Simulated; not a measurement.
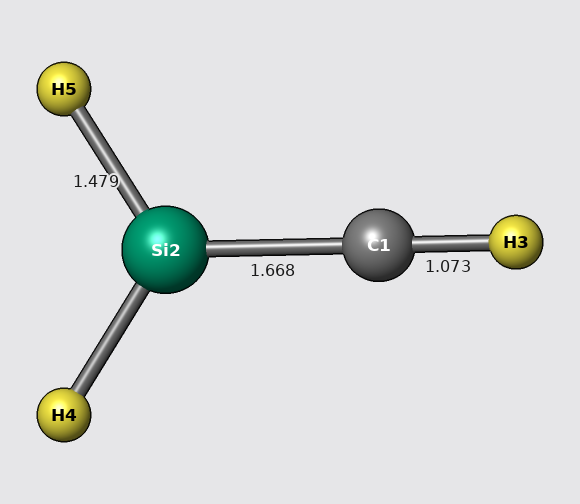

Bond lengths are marked in Å; every bond is drawn as one stick. State: neutral, doublet. The geometry was computed by an optimisation with PBE0-D4/def2-TZVP. No frequency run is at hand to confirm it as a minimum.

> Which of the marked bonds are single, double, triple or aromatic?

C1–Si2 double; C1–H3 single; Si2–H5 single. This is one Lewis structure.

> Write the SMILES.

[CH]=[SiH2]

Time and hardware: the PBE0-D4/def2-TZVP relaxation behind this (5 atoms in its input) took 16 s of wall time on 2 threads of Arm Neoverse V1. The host was shared, and the program was a development build.
